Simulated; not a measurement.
# Calculations on CH7AsOSn

**1. Relaxation**

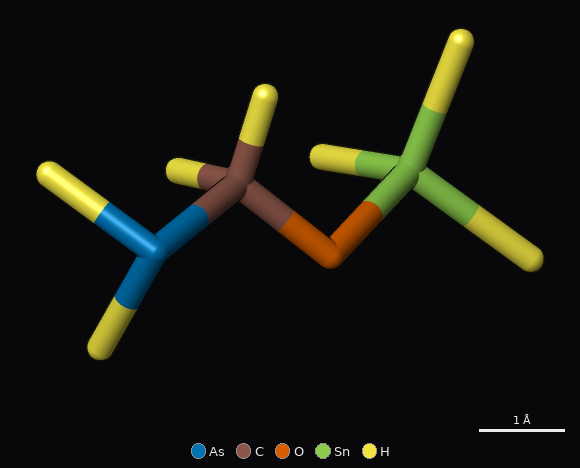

This is the input geometry for a relaxation of CH7AsOSn. A stick model, seen from a free direction.

The run was meant to prepare an end point of a later path (inversion) calculation, from a guessed geometry; whether the relaxed structure still is that end point isn't judged here.

Computed with RKS PBE/def2-SVP.

Input
```yaml
crystal:
  periodic: [false, false, false]
  atoms:
    - { symbol: As, position_ang: [-0.7234, 2.4315, 0.2193] }
    - { symbol: C, position_ang: [0.0681, 0.6955, 0.189] }
    - { symbol: O, position_ang: [-0.963, -0.2769, 0.1046] }
    - { symbol: Sn, position_ang: [0.046, -2.0442, 0.0996] }
    - { symbol: H, position_ang: [0.5925, 3.1852, -0.0884] }
    - { symbol: H, position_ang: [-1.1287, 2.4059, -1.3142] }
    - { symbol: H, position_ang: [0.7684, 0.6418, -0.6921] }
    - { symbol: H, position_ang: [0.6995, 0.6056, 1.1197] }
    - { symbol: H, position_ang: [1.0345, -2.1407, -1.2452] }
    - { symbol: H, position_ang: [0.9159, -2.2404, 1.5907] }
    - { symbol: H, position_ang: [-1.2445, -3.3202, 0.0376] }
basis:
  gaussian: { orbitals: def2-SVP }
hamiltonian:
  xc: pbe
relax:
  f_tol: 0.015
  max_steps: 40
output:
  orbitals: {}
```

Run as
```bash
dft run input.yaml --threads 2 --pin off --max-ram 3072MiB --backend cpu --events-out ev --progress --plain --runs-dir out
```

> Where does the relaxation end?

Over 7 geometry steps the energy falls by 31.7 kJ/mol. The largest force component goes from 1.6 to 0.0075 eV/Å. H5 moves most after the best rigid fit: 0.33 Å. Largest moves by element: H 0.33 Å, O 0.28 Å, Sn 0.19 Å, C 0.17 Å, As 0.17 Å. Some distances before and after: As1–C2 1.908 → 2.019 Å, Sn4–H11 1.816 → 1.720 Å, Sn4–H9 1.672 → 1.732 Å, As1–H6 1.586 → 1.542 Å. Among the angles between lasting bonds that change: C2–O3–Sn4 103.6° → 119.7°, H10–Sn4–H11 107.8° → 113.5°, H9–Sn4–H11 110.6° → 113.4°. Cost: 17 s on 2 threads of Intel(R) Xeon(R) Platinum 8488C (Sapphire Rapids), with other jobs on the host, peak memory 0.19 GiB.

Step by step:

```tsv
step	E − E(0), kJ/mol	largest force component, eV/Å
0	0.00	1.5980
1	-18.50	1.4660
2	-27.93	0.4927
3	-29.39	0.6970
4	-31.44	0.1769
5	-31.60	0.0758
6	-31.67	0.0283
7	-31.69	0.0075
```

The structure at the end:

```xyz
11

As   -0.8874    2.4352    0.1910
C     0.2256    0.7508    0.1702
O    -0.6813   -0.3177    0.0976
Sn    0.0086   -2.2255    0.1186
H     0.3246    3.3711   -0.0279
H    -1.1713    2.3965   -1.3239
H     0.9422    0.7906   -0.6848
H     0.8280    0.7678    1.1132
H     1.0341   -2.4282   -1.2627
H     0.8845   -2.4525    1.5957
H    -1.4422   -3.1449    0.0337
```

After the run, drawn alike:

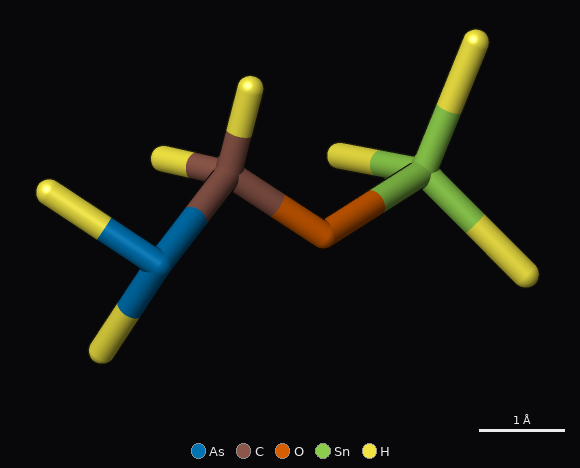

**2. Relaxation**

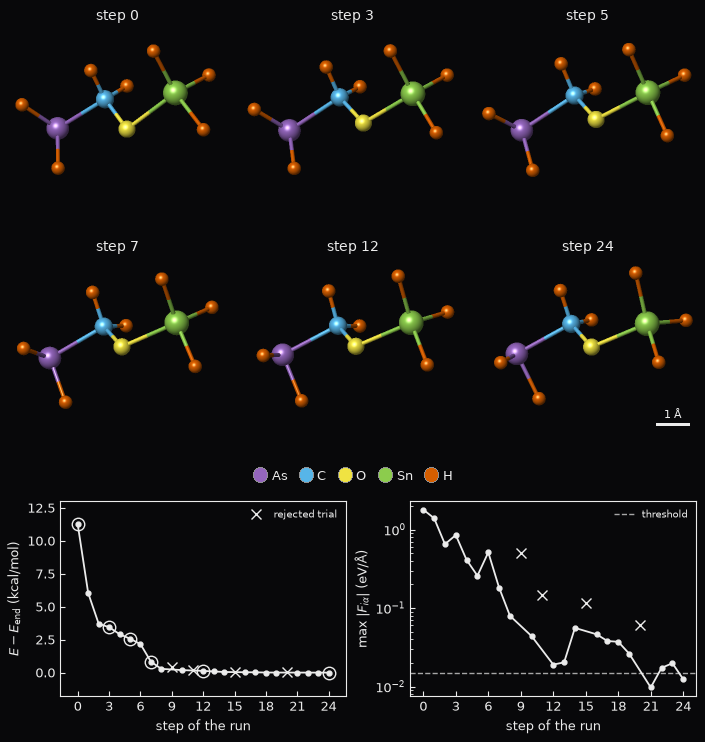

Frames of a relaxation of CH7AsOSn, marked on the history of the run. The picture is a ball-and-stick view, seen at a tilt.

The run was meant to prepare an end point of a later path (inversion) calculation, from a guessed geometry; whether the relaxed structure still is that end point isn't judged here.

Theory: RKS PBE/def2-SVP. Settings: no spin polarisation; force threshold 0.015 eV/Å; at most 40 steps.

Question: What happens along the run?

Answer: The energy falls by 11.2 kcal/mol in 20 accepted moves (24 points after the start). The largest force component goes from 1.8 to 0.012 eV/Å. The line search rejected the trial steps at points 9, 11, 15, 20 of the run, counted from 0. An H atom moves most after the best rigid fit: 1.17 Å. Largest moves by element: H 1.17 Å, O 0.46 Å, As 0.41 Å, C 0.23 Å, Sn 0.16 Å. Near-neighbour distances that change, for instance: As–C 1.908 → 2.012 Å, H–Sn 1.816 → 1.720 Å, H–Sn 1.672 → 1.733 Å, As–H 1.586 → 1.540 Å. Bond angles that change, for instance: C–O–Sn 103.6° → 119.9°, H–Sn–H 107.8° → 113.4°, As–C–H 108.3° → 105.0°. Among other motions, groups turn about As–C by about 60°. Cost: 49 s on 2 threads of Intel(R) Xeon(R) Platinum 8488C (Sapphire Rapids), with other jobs on the host, peak memory 0.19 GiB. From step 0 to 3: the O atom moves most (0.19 Å), energy −7.80 kcal/mol. From step 3 to 5: an H atom moves most (0.24 Å), energy −0.87 kcal/mol. From step 5 to 7: H atoms move most (0.32 Å), energy −1.74 kcal/mol. From step 7 to 12: H atoms move most (0.32 Å), energy −0.70 kcal/mol. From step 12 to 24: H atoms move most (0.29 Å), energy −0.13 kcal/mol.

```json
{"step": "0", "E − E(0), kcal/mol": "0.00", "largest force component, eV/Å": "1.7964", "note": ""}
{"step": "1", "E − E(0), kcal/mol": "-5.20", "largest force component, eV/Å": "1.3959", "note": ""}
{"step": "2", "E − E(0), kcal/mol": "-7.53", "largest force component, eV/Å": "0.6521", "note": ""}
{"step": "3", "E − E(0), kcal/mol": "-7.80", "largest force component, eV/Å": "0.8526", "note": ""}
{"step": "4", "E − E(0), kcal/mol": "-8.32", "largest force component, eV/Å": "0.4099", "note": ""}
{"step": "5", "E − E(0), kcal/mol": "-8.67", "largest force component, eV/Å": "0.2584", "note": ""}
{"step": "6", "E − E(0), kcal/mol": "-9.07", "largest force component, eV/Å": "0.5132", "note": ""}
{"step": "7", "E − E(0), kcal/mol": "-10.41", "largest force component, eV/Å": "0.1817", "note": ""}
{"step": "8", "E − E(0), kcal/mol": "-10.96", "largest force component, eV/Å": "0.0797", "note": ""}
{"step": "9", "E − E(0), kcal/mol": "-10.82", "largest force component, eV/Å": "0.4969", "note": "rejected"}
{"step": "10", "E − E(0), kcal/mol": "-11.05", "largest force component, eV/Å": "0.0439", "note": ""}
{"step": "11", "E − E(0), kcal/mol": "-11.05", "largest force component, eV/Å": "0.1480", "note": "rejected"}
{"step": "12", "E − E(0), kcal/mol": "-11.11", "largest force component, eV/Å": "0.0190", "note": ""}
{"step": "13", "E − E(0), kcal/mol": "-11.15", "largest force component, eV/Å": "0.0203", "note": ""}
{"step": "14", "E − E(0), kcal/mol": "-11.19", "largest force component, eV/Å": "0.0559", "note": ""}
{"step": "15", "E − E(0), kcal/mol": "-11.19", "largest force component, eV/Å": "0.1164", "note": "rejected"}
{"step": "16", "E − E(0), kcal/mol": "-11.21", "largest force component, eV/Å": "0.0463", "note": ""}
{"step": "17", "E − E(0), kcal/mol": "-11.22", "largest force component, eV/Å": "0.0380", "note": ""}
{"step": "18", "E − E(0), kcal/mol": "-11.23", "largest force component, eV/Å": "0.0372", "note": ""}
{"step": "19", "E − E(0), kcal/mol": "-11.24", "largest force component, eV/Å": "0.0263", "note": ""}
{"step": "20", "E − E(0), kcal/mol": "-11.23", "largest force component, eV/Å": "0.0601", "note": "rejected"}
{"step": "21", "E − E(0), kcal/mol": "-11.24", "largest force component, eV/Å": "0.0097", "note": ""}
{"step": "22", "E − E(0), kcal/mol": "-11.24", "largest force component, eV/Å": "0.0173", "note": ""}
{"step": "23", "E − E(0), kcal/mol": "-11.24", "largest force component, eV/Å": "0.0198", "note": ""}
{"step": "24", "E − E(0), kcal/mol": "-11.24", "largest force component, eV/Å": "0.0124", "note": ""}
```

**3. Path**

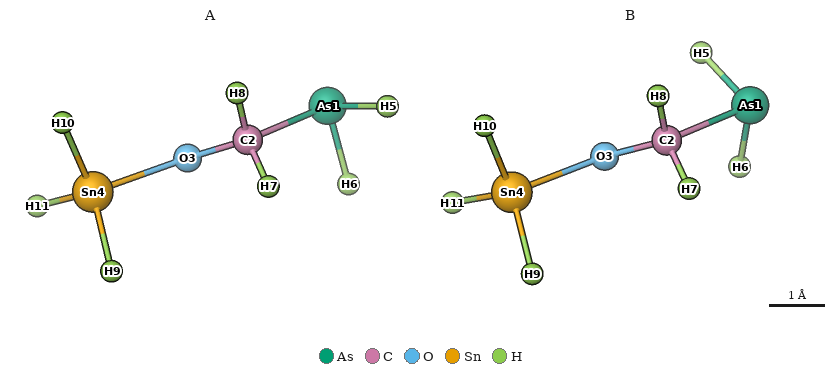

The two relaxed end points of a path for CH7AsOSn. The picture is a ball-and-stick view, seen from a free direction.

Level of theory: RKS PBE/def2-SVP.

Input file:
```yaml
crystal:
  periodic: [false, false, false]
  atoms:
    - { symbol: As, position_ang: [-0.886533, 2.435583, 0.190675] }
    - { symbol: C, position_ang: [0.225885, 0.750749, 0.170086] }
    - { symbol: O, position_ang: [-0.681399, -0.31744, 0.09763] }
    - { symbol: Sn, position_ang: [0.007753, -2.225481, 0.11889] }
    - { symbol: H, position_ang: [0.325868, 3.370936, -0.028419] }
    - { symbol: H, position_ang: [-1.170446, 2.396766, -1.324253] }
    - { symbol: H, position_ang: [0.942433, 0.790105, -0.684945] }
    - { symbol: H, position_ang: [0.828298, 0.767649, 1.113027] }
    - { symbol: H, position_ang: [1.033131, -2.42877, -1.262396] }
    - { symbol: H, position_ang: [0.88367, -2.452589, 1.596051] }
    - { symbol: H, position_ang: [-1.443359, -3.144408, 0.034254] }
basis:
  gaussian: { orbitals: def2-SVP }
hamiltonian:
  xc: pbe
neb:
  order_check: false
  images: 7
  f_tol: 0.05
  max_iterations: 60
  initial_path: idpp
  final_atoms:
    - { symbol: As, position_ang: [-0.12616322, 2.69918419, -0.21112248] }
    - { symbol: C, position_ang: [0.56021843, 0.81624085, -0.03417839] }
    - { symbol: O, position_ang: [-0.48240318, -0.11405336, -0.02236574] }
    - { symbol: Sn, position_ang: [-0.06839417, -2.09679849, 0.16088154] }
    - { symbol: H, position_ang: [-1.22214579, 2.49283627, 0.85055295] }
    - { symbol: H, position_ang: [-1.09714431, 2.33398303, -1.34911353] }
    - { symbol: H, position_ang: [1.27361794, 0.68623187, -0.8870003] }
    - { symbol: H, position_ang: [1.17576927, 0.81888532, 0.90090217] }
    - { symbol: H, position_ang: [0.90898502, -2.56321103, -1.19179174] }
    - { symbol: H, position_ang: [0.7787215, -2.32528547, 1.65520013] }
    - { symbol: H, position_ang: [-1.6357605, -2.80491319, 0.14863539] }
```

Command:
```bash
dft run input.yaml --threads 2 --pin off --max-ram 3072MiB --backend cpu --events-out ev --progress --plain --runs-dir out
```

Question: Predict the minimum-energy path and its barrier.

Answer: The highest point, image 4, lies 1.66 eV above the start and 1.71 eV above the end; the end is at −0.05 eV relative to the start. The motion is an umbrella inversion at As1. No bond forms or breaks between the ends. Bond angles that change up to the highest image, for instance: C2–As1–H5 94.1° → 122.1°, H5–As1–H6 91.2° → 115.9°. The band converged in 12 iterations, with a climbing image at the top. At the top, the vibrational analysis gives one imaginary mode (883i cm⁻¹), as a transition state must have.

Energies of the converged images:

```csv
image,path (Å),E (eV)
0,0.00,0.000
1,0.63,0.012
2,1.27,0.044
3,1.90,0.274
4,2.54,1.659
5,3.01,0.640
6,3.48,0.110
7,3.95,-0.024
8,4.43,-0.051
```

The geometry at the top of the path:

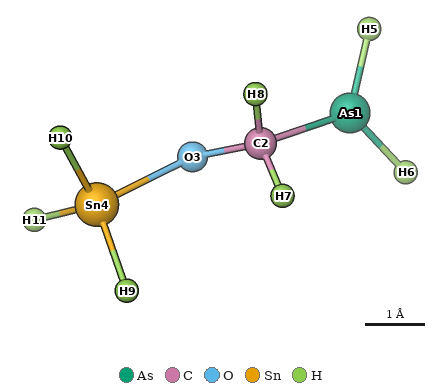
